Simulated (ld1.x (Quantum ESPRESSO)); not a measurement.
# Molybdenum: generating and testing an ultrasoft potential

Aim: build the potential from the settings below, then test how well it stands in for the atom: other configurations, scattering, ghost states and the plane-wave cutoff that it needs.

Program: ld1.x (Quantum ESPRESSO) 7.5. Reference atom: PBEsol, scalar-relativistic, spherical and spin-unpolarised. All values are calculated.

### 1 Starting point

The settings as typed:

| Item | Value |
| --- | --- |
| element | molybdenum (Mo, Z = 42) |
| type | ultrasoft |
| frozen core | [Ar] 3d10 |
| valence charge | 14 |
| reference configuration | 4s2 4p6 4d5 5s1 5p0 |
| partial waves | 4s (bound): rcut 1.45, rcutus 1.60 bohr; 5s (bound): rcut 1.45, rcutus 1.60 bohr; 4p (bound): rcut 1.65, rcutus 2.00 bohr; 5p (bound, empty): rcut 1.65, rcutus 2.00 bohr; 4d (bound): rcut 1.20, rcutus 1.65 bohr; 4d channel at 2.55 Ry: rcut 1.20, rcutus 1.65 bohr |
| local potential | all-electron potential smoothed inside 1.20 bohr (lloc = -1) |
| core correction | Bessel-smoothed model core inside 0.85 bohr |
| augmentation charge | PSQ, inside the norm-conserving radii |

The nodes and maxima of the atom's own shells, from an earlier all-electron run, set the scale for the radii.

All-electron outer shells of the reference configuration (PBEsol, scalar-relativistic, ld1.x):

```json
{"shell": "3p", "level (eV)": "-378.97", "outermost node (bohr)": "0.17", "outermost maximum (bohr)": "0.38"}
{"shell": "3d", "level (eV)": "-220.99", "outermost node (bohr)": "–", "outermost maximum (bohr)": "0.32"}
{"shell": "4s", "level (eV)": "-64.30", "outermost node (bohr)": "0.51", "outermost maximum (bohr)": "0.99"}
{"shell": "4p", "level (eV)": "-38.46", "outermost node (bohr)": "0.52", "outermost maximum (bohr)": "1.06"}
{"shell": "5s", "level (eV)": "-4.12", "outermost node (bohr)": "1.34", "outermost maximum (bohr)": "2.93"}
{"shell": "4d", "level (eV)": "-3.77", "outermost node (bohr)": "0.53", "outermost maximum (bohr)": "1.38"}
{"shell": "5p", "level (eV)": "-1.01", "outermost node (bohr)": "1.54", "outermost maximum (bohr)": "4.05"}
```

### 2 The generation run

The input, Mo.in:

```
 &input
   title='Mo', zed=42., rel=1, dft='PBESOL', iswitch=3,
   config='[Kr] 4d5 5s1 5p0',
   nld=3, rlderiv=2.20, eminld=-7.0, emaxld=5.0, deld=0.02
 /
 &inputp
   pseudotype=3, tm=.true., lloc=-1, rcloc=1.20,
   nlcc=.true., new_core_ps=.true., rcore=0.85,
   which_augfun='PSQ', rmatch_augfun_nc=.true.,
   file_pseudopw='Mo.UPF', file_wfcaegen='ae.wfc', file_wfcncgen='nc.wfc', file_beta='beta', file_chi='chi', file_wfcusgen='us.wfc'
 /
6
4S  1  0   2.00   0.00  1.45  1.60  0.0
5S  2  0   1.00   0.00  1.45  1.60  0.0
4P  2  1   6.00   0.00  1.65  2.00  0.0
5P  3  1   0.00   0.00  1.65  2.00  0.0
4D  3  2   5.00   0.00  1.20  1.65  0.0
4D  3  2   0.00   2.55  1.20  1.65  0.0
 &test
   configts(1)='4s2 4p6 4d5 5s1 5p0'
 /
```

On the command line:

```
$ ld1.x < Mo.in > Mo.out
```

Output in Mo.out (without the banner and most projector matrices):

```text
     Program LD1 v.7.5
     --------------------------- All-electron run ----------------------------

     Mo
     scalar relativistic calculation

     atomic number is 42.00
     dft =PBESOL   lsd =0 sic =0 latt =0  beta=0.20 tr2=1.0E-14
     Exchange-correlation= PBESOL
                           (   1   4  10   8   0   0   0)
     mesh =1229 r(mesh) = 100.71859 a.u. xmin = -7.00 dx = 0.01250
     1 Ry =  13.60569312 eV, c = 137.03599908

     n l     nl                  e(Ry)          e(Ha)          e(eV)
     1 0     1S 1( 2.00)     -1456.0281      -728.0141    -19810.2720
     2 0     2S 1( 2.00)      -205.6538      -102.8269     -2798.0630
     2 1     2P 1( 6.00)      -183.8881       -91.9441     -2501.9257
     3 0     3S 1( 2.00)       -34.9849       -17.4924      -475.9934
     3 1     3P 1( 6.00)       -27.8537       -13.9268      -378.9688
     4 0     4S 1( 2.00)        -4.7261        -2.3630       -64.3016
     4 1     4P 1( 6.00)        -2.8264        -1.4132       -38.4556
     3 2     3D 1(10.00)       -16.2421        -8.1210      -220.9849
     4 2     4D 1( 5.00)        -0.2770        -0.1385        -3.7689
     5 0     5S 1( 1.00)        -0.3027        -0.1514        -4.1187
     5 1     5P 1( 0.00)        -0.0743        -0.0372        -1.0109

     final scf error:  6.4E-15 reached in  28 iterations

     Etot =   -8092.877416 Ry,   -4046.438708 Ha, -110109.206599 eV

     Ekin =    8343.784045 Ry,    4171.892022 Ha,  113522.965195 eV
     Encl =  -19508.780444 Ry,   -9754.390222 Ha, -265430.479923 eV
     Eh   =    3314.617623 Ry,    1657.308811 Ha,   45097.670196 eV
     Exc  =    -242.498639 Ry,    -121.249320 Ha,   -3299.362067 eV

     normalization and overlap integrals

     s(1S/1S) =  1.000000  <r> =   0.0352  <r2> =    0.0017  r(max) =   0.0229
     s(2S/2S) =  1.000000  <r> =   0.1538  <r2> =    0.0279  r(max) =   0.1303
     s(2P/2P) =  1.000000  <r> =   0.1340  <r2> =    0.0219  r(max) =   0.1041
     s(3S/3S) =  1.000000  <r> =   0.4292  <r2> =    0.2110  r(max) =   0.3819
     s(3P/3P) =  1.000000  <r> =   0.4308  <r2> =    0.2161  r(max) =   0.3771
     s(4S/4S) =  1.000000  <r> =   1.1072  <r2> =    1.3910  r(max) =   0.9874
     s(4P/4P) =  1.000000  <r> =   1.2378  <r2> =    1.7605  r(max) =   1.0643
     s(3D/3D) =  1.000000  <r> =   0.4154  <r2> =    0.2076  r(max) =   0.3206
     s(4D/4D) =  1.000000  <r> =   2.0000  <r2> =    5.0686  r(max) =   1.3838
     s(5S/5S) =  1.000000  <r> =   3.5661  <r2> =   14.6534  r(max) =   2.9295
     s(5P/5P) =  1.000000  <r> =   5.3178  <r2> =   33.6723  r(max) =   4.0545

     ------------------------ End of All-electron run ------------------------

     --------------------- Generating US pseudopotential ---------------------

      Generating local potential from pseudized AE potential:
      Matching radius rcloc =   1.2000

      Local pseudo, rcloc= 1.206 Estimated cut-off energy=    17.08 Ry

      Computing core charge for nlcc:

       r > 0.86 : true rho core
      Core charge pseudized with two Bessel functions
      Integrated core pseudo-charge :   9.64
      Wfc-us  4S rcutus= 1.588  Estimated cut-off energy=    21.07 Ry
      Wfc-us  5S rcutus= 1.588  Estimated cut-off energy=    40.60 Ry
      Wfc-us  4P rcutus= 1.988  Estimated cut-off energy=    21.56 Ry
      Wfc-us  5P rcutus= 1.988  Estimated cut-off energy=    39.93 Ry
      Wfc-us  4D rcutus= 1.669  Estimated cut-off energy=    40.48 Ry
      Wfc-us  4D rcutus= 1.669  Estimated cut-off energy=    55.24 Ry

     Q pseudized with Bessel functions
     Expected ecutrho=     345.7842 due to l1=  2   l2=  2

     ------------------- End of pseudopotential generation -------------------

     [... the all-electron block is printed once more ...]


     Computing logarithmic derivative in   2.21134
     Computing logarithmic derivative in   2.21134
     Computing the partial wave expansion
     R is outside the sphere for l=    0 j= 0.00
     R is outside the sphere for l=    0 j= 0.00
     R is outside the sphere for l=    1 j= 0.00
     R is outside the sphere for l=    1 j= 0.00
     R is outside the sphere for l=    2 j= 0.00
     R is outside the sphere for l=    2 j= 0.00

     ---------------------- Testing the pseudopotential ----------------------

     Mo
     scalar relativistic calculation

     atomic number is 42.00   valence charge is 14.00
     dft =PBESOL   lsd =0 sic =0 latt =0  beta=0.20 tr2=1.0E-14
     mesh =1229 r(mesh) = 100.71859 xmin = -7.00 dx = 0.01250

     n l     nl             e AE (Ry)        e PS (Ry)    De AE-PS (Ry)
     1 0     4S   1( 2.00)       -4.72608       -4.72607       -0.00002
     2 1     4P   1( 6.00)       -2.82644       -2.82643       -0.00001
     3 2     4D   1( 5.00)       -0.27701       -0.27700       -0.00001
     2 0     5S   1( 1.00)       -0.30272       -0.30271       -0.00001
     3 1     5P   1( 0.00)       -0.07430       -0.07430       -0.00000

     eps = 4.5E-16  iter =  6

     Etot =   -8092.877416 Ry,   -4046.438708 Ha, -110109.206599 eV
     Etotps =  -164.628262 Ry,     -82.314131 Ha,   -2239.881613 eV

     Ekin =      43.421253 Ry,      21.710626 Ha,     590.776242 eV
     Encl =    -299.214812 Ry,    -149.607406 Ha,   -4071.024907 eV
     Ehrt =     112.336204 Ry,      56.168102 Ha,    1528.411921 eV
     Ecxc =     -46.131771 Ry,     -23.065885 Ha,    -627.654714 eV
     (Ecc =     -28.219583 Ry,     -14.109792 Ha,    -383.946990 eV)
     Epseu=      24.960863 Ry,      12.480432 Ha,     339.609845 eV

     ---------------------- End of pseudopotential test ----------------------
```

It took 1.7 s on 1 thread, shared host. (Generation and the later configuration tests together.)

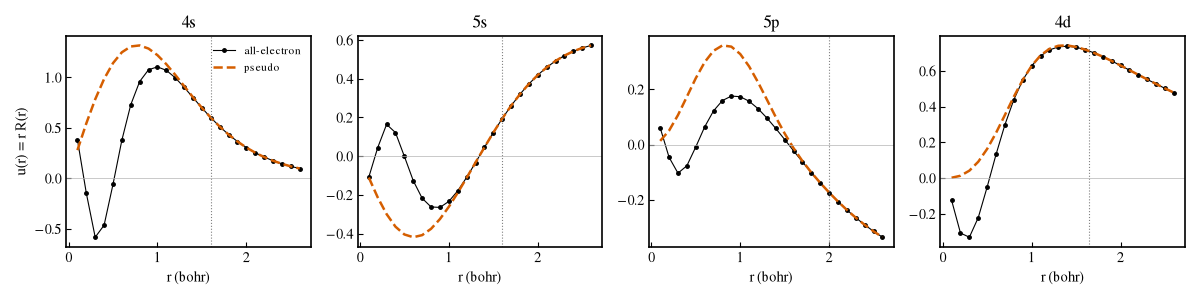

Bound waves of the atom and their pseudo partners (4s, 5s, 5p, 4d), with the matching radii dotted. The curves join 26 sampled radii, too few to resolve the innermost nodes.

### 3 Transferability test

The input, Mo.test.in:

```
 &input
   title='Mo', zed=42., rel=1, dft='PBESOL', iswitch=2,
   config='[Kr] 4d5 5s1 5p0'
 /
 &test
   file_pseudo='Mo.UPF', nconf=8,
   configts(1)='4s2 4p6 4d5 5s1 5p0',
   configts(2)='4s2 4p6 4d5 5s0 5p0',
   configts(3)='4s2 4p6 4d4 5s0 5p0',
   configts(4)='4s2 4p6 4d3 5s0 5p0',
   configts(5)='4s2 4p5 4d5 5s1 5p0',
   configts(6)='4s2 4p6 4d5 5s0.5 5p0',
   configts(7)='4s2 4p6 4d4 5s1 5p1',
   configts(8)='4s2 4p6 4d5.5 5s0.5 5p0'
 /
```

On the command line:

```
$ ld1.x < Mo.test.in > Mo.test.out
```

Mo.test.out, the pseudopotential blocks:

```text
     ---------------------- Testing the pseudopotential ----------------------

     Mo
     scalar relativistic calculation

     atomic number is 42.00   valence charge is 14.00
     dft =PBESOL   lsd =0 sic =0 latt =0  beta=0.20 tr2=1.0E-14
     mesh =1229 r(mesh) = 100.71859 xmin = -7.00 dx = 0.01250

     n l     nl             e AE (Ry)        e PS (Ry)    De AE-PS (Ry)
     1 0     4S   1( 2.00)       -4.72608       -4.72607       -0.00002
     2 1     4P   1( 6.00)       -2.82644       -2.82643       -0.00001
     3 2     4D   1( 5.00)       -0.27701       -0.27700       -0.00001
     2 0     5S   1( 1.00)       -0.30272       -0.30271       -0.00001
     3 1     5P   1( 0.00)       -0.07430       -0.07430       -0.00000

     eps = 5.6E-16  iter =  6

     Etot =   -8092.877416 Ry,   -4046.438708 Ha, -110109.206599 eV
     Etotps =  -164.628262 Ry,     -82.314131 Ha,   -2239.881614 eV

     Ekin =      43.421253 Ry,      21.710626 Ha,     590.776241 eV
     Encl =    -299.214812 Ry,    -149.607406 Ha,   -4071.024908 eV
     Ehrt =     112.336204 Ry,      56.168102 Ha,    1528.411922 eV
     Ecxc =     -46.131771 Ry,     -23.065885 Ha,    -627.654714 eV
     (Ecc =     -28.219583 Ry,     -14.109792 Ha,    -383.946990 eV)
     Epseu=      24.960863 Ry,      12.480432 Ha,     339.609845 eV

     ---------------------- End of pseudopotential test ----------------------

     ---------------------- Testing the pseudopotential ----------------------

     Mo
     [...]
     n l     nl             e AE (Ry)        e PS (Ry)    De AE-PS (Ry)
     1 0     4S   1( 2.00)       -5.22238       -5.22378        0.00140
     2 1     4P   1( 6.00)       -3.32554       -3.32676        0.00122
     3 2     4D   1( 5.00)       -0.76543       -0.76524       -0.00019
     2 0     5S   1( 0.00)       -0.72019       -0.72026        0.00006
     3 1     5P   1( 0.00)       -0.42719       -0.42749        0.00030

     eps = 4.4E-15  iter = 12

     Etot =   -8092.369957 Ry,   -4046.184978 Ha, -110102.302271 eV
     Etotps =  -164.120682 Ry,     -82.060341 Ha,   -2232.975637 eV
     dEtot_ae =       0.507459 Ry
     dEtot_ps =       0.507580 Ry,   Delta E=      -0.000121 Ry

     [...]
     ---------------------- End of pseudopotential test ----------------------

     ---------------------- Testing the pseudopotential ----------------------

     Mo
     [...]
     n l     nl             e AE (Ry)        e PS (Ry)    De AE-PS (Ry)
     1 0     4S   1( 2.00)       -6.07718       -6.07568       -0.00150
     2 1     4P   1( 6.00)       -4.16755       -4.16521       -0.00234
     3 2     4D   1( 4.00)       -1.52975       -1.53103        0.00127
     2 0     5S   1( 0.00)       -1.29448       -1.29479        0.00030
     3 1     5P   1( 0.00)       -0.92164       -0.91997       -0.00168

     eps = 7.9E-15  iter =  9

     Etot =   -8091.234030 Ry,   -4045.617015 Ha, -110086.847205 eV
     Etotps =  -162.984326 Ry,     -81.492163 Ha,   -2217.514722 eV
     dEtot_ae =       1.643385 Ry
     dEtot_ps =       1.643936 Ry,   Delta E=      -0.000551 Ry

     [...]
     ---------------------- End of pseudopotential test ----------------------

     ---------------------- Testing the pseudopotential ----------------------

     Mo
     [...]
     n l     nl             e AE (Ry)        e PS (Ry)    De AE-PS (Ry)
     1 0     4S   1( 2.00)       -7.07257       -7.06751       -0.00506  !
     2 1     4P   1( 6.00)       -5.14281       -5.13566       -0.00714  !
     3 2     4D   1( 3.00)       -2.41670       -2.42097        0.00426
     2 0     5S   1( 0.00)       -1.95093       -1.95313        0.00221
     3 1     5P   1( 0.00)       -1.50442       -1.49699       -0.00743  !

     eps = 7.9E-15  iter = 11

     Etot =   -8089.269817 Ry,   -4044.634908 Ha, -110060.122714 eV
     Etotps =  -161.017342 Ry,     -80.508671 Ha,   -2190.752546 eV
     dEtot_ae =       3.607599 Ry
     dEtot_ps =       3.610920 Ry,   Delta E=      -0.003321 Ry

     [...]
     ---------------------- End of pseudopotential test ----------------------

     ---------------------- Testing the pseudopotential ----------------------

     Mo
     [...]
     n l     nl             e AE (Ry)        e PS (Ry)    De AE-PS (Ry)
     1 0     4S   1( 2.00)       -5.59507       -5.58776       -0.00731  !
     2 1     4P   1( 5.00)       -3.67084       -3.66618       -0.00466
     3 2     4D   1( 5.00)       -1.01178       -1.00755       -0.00424
     2 0     5S   1( 1.00)       -0.82592       -0.82637        0.00045
     3 1     5P   1( 0.00)       -0.49873       -0.50047        0.00175

     eps = 4.2E-15  iter = 13

     Etot =   -8089.647656 Ry,   -4044.823828 Ha, -110065.263479 eV
     Etotps =  -161.398902 Ry,     -80.699451 Ha,   -2195.943934 eV
     dEtot_ae =       3.229760 Ry
     dEtot_ps =       3.229360 Ry,   Delta E=       0.000400 Ry

     [...]
     ---------------------- End of pseudopotential test ----------------------

     ---------------------- Testing the pseudopotential ----------------------

     Mo
     [...]
     n l     nl             e AE (Ry)        e PS (Ry)    De AE-PS (Ry)
     1 0     4S   1( 2.00)       -4.96260       -4.96328        0.00068
     2 1     4P   1( 6.00)       -3.06445       -3.06507        0.00062
     3 2     4D   1( 5.00)       -0.51128       -0.51118       -0.00010
     2 0     5S   1( 0.50)       -0.50564       -0.50567        0.00003
     3 1     5P   1( 0.00)       -0.24332       -0.24344        0.00012

     eps = 8.3E-15  iter = 13

     Etot =   -8092.675935 Ry,   -4046.337967 Ha, -110106.465315 eV
     Etotps =  -164.426735 Ry,     -82.213367 Ha,   -2237.139696 eV
     dEtot_ae =       0.201481 Ry
     dEtot_ps =       0.201527 Ry,   Delta E=      -0.000047 Ry

     [...]
     ---------------------- End of pseudopotential test ----------------------

     ---------------------- Testing the pseudopotential ----------------------

     Mo
     [...]
     n l     nl             e AE (Ry)        e PS (Ry)    De AE-PS (Ry)
     1 0     4S   1( 2.00)       -5.02897       -5.02852       -0.00045
     2 1     4P   1( 6.00)       -3.11891       -3.11660       -0.00230
     3 2     4D   1( 4.00)       -0.50889       -0.51212        0.00323
     2 0     5S   1( 1.00)       -0.42372       -0.42463        0.00092
     3 1     5P   1( 1.00)       -0.15409       -0.15312       -0.00097

     eps = 2.5E-15  iter = 20

     Etot =   -8092.600940 Ry,   -4046.300470 Ha, -110105.444959 eV
     Etotps =  -164.350239 Ry,     -82.175119 Ha,   -2236.098912 eV
     dEtot_ae =       0.276475 Ry
     dEtot_ps =       0.278024 Ry,   Delta E=      -0.001548 Ry

     [...]
     ---------------------- End of pseudopotential test ----------------------

     ---------------------- Testing the pseudopotential ----------------------

     Mo
     [...]
     n l     nl             e AE (Ry)        e PS (Ry)    De AE-PS (Ry)
     1 0     4S   1( 2.00)       -4.64101       -4.64258        0.00157
     2 1     4P   1( 6.00)       -2.74547       -2.74707        0.00160
     3 2     4D   1( 5.50)       -0.21897       -0.21878       -0.00018
     2 0     5S   1( 0.50)       -0.27688       -0.27703        0.00014
     3 1     5P   1( 0.00)       -0.06160       -0.06185        0.00026

     eps = 5.2E-15  iter = 12

     Etot =   -8092.856346 Ry,   -4046.428173 Ha, -110108.919931 eV
     Etotps =  -164.607049 Ry,     -82.303525 Ha,   -2239.592996 eV
     dEtot_ae =       0.021070 Ry
     dEtot_ps =       0.021213 Ry,   Delta E=      -0.000143 Ry

     [...]
     ---------------------- End of pseudopotential test ----------------------
```

Excitation and ionisation energies from 4s2 4p6 4d5 5s1 5p0, with the error of the potential.

```csv
valence configuration,charge,ΔE all-electron (eV),error AE − PS (meV)
4s2 4p6 4d5 5s0 5p0,+1,6.904,-1.6
4s2 4p6 4d4 5s0 5p0,+2,22.359,-7.5
4s2 4p6 4d3 5s0 5p0,+3,49.084,-45
4s2 4p5 4d5 5s1 5p0,+1,43.943,+5.4
4s2 4p6 4d5 5s0.5 5p0,+0.5,2.741,-0.6
4s2 4p6 4d4 5s1 5p1,0,3.762,-21
4s2 4p6 4d5.5 5s0.5 5p0,0,0.287,-1.9
```

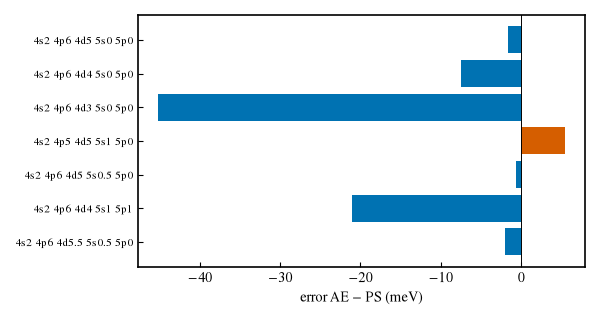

Error of the potential in each test configuration.

### 4 Logarithmic derivatives

Taken from the files of the generation run. The phase is arctan(r·u′/u) with u = r·R, unwrapped, with energies in Ry. A pole is an energy at which the radial function vanishes at the test radius. The pseudo phase is shifted by a multiple of π to meet the all-electron one at the reference energy. Levels narrower than the energy grid can be missing from the poles. Left out: p, where the overlap operator is not positive , so their phases aren't trusted. The last column is the largest difference on the grid between −1 and +1 Ry.

| channel | radius (bohr) | reference (Ry) | poles AE | poles PS | window around the reference with phases within 0.05 rad (Ry) | largest difference near zero (rad) |
| --- | --- | --- | --- | --- | --- | --- |
| s | 2.21 | -0.30 | -4.55 | -4.55, 4.95 | the whole range | 0.003 |
| d | 2.21 | -0.28 | 0.81 | 0.81 | the whole range | 0.000 |

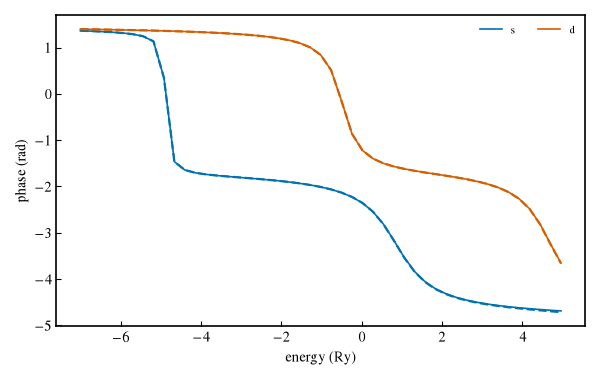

Phases by channel: all-electron solid, pseudo dashed.

### 5 Plane-wave convergence, by spherical Bessel functions

A separate test, outside the generator: the pseudo-atom's Hamiltonian at the reference potential is diagonalised in spherical Bessel functions j_l(qr) that vanish at 20 bohr, with q² up to the cutoff.

No cutoffs are read. The overlap operator is not positive in p (lowest eigenvalue -0.214), so the test is not defined there. The ghost test is not conclusive.

### 6 What came out

| quantity | value |
| --- | --- |
| cutoffs | not determined |
| bound ghosts | not determined |
| largest test error (AE − PS) | -45 meV, for 4s2 4p6 4d3 5s0 5p0 |
| largest phase difference near zero energy, channels read | 0.003 rad |
| lowest eigenvalue of the overlap (Bessel basis) | -0.214 (p) |
| density cutoff estimated by the generator | 346 Ry |

In words: The overlap operator is not positive definite in p, so a plane-wave run would break down once the basis is large enough. By total energies transferability is fair: the largest error is 45 meV on 49.1 eV, for 4s2 4p6 4d3 5s0 5p0. That test lies far up in energy; among those under 40 eV, nearer to bonding, the largest error is 21 meV. No cutoffs are read. Ghosts could not be judged. Near zero energy the phases of the channels with partial waves that could be evaluated agree within 0.003 rad.
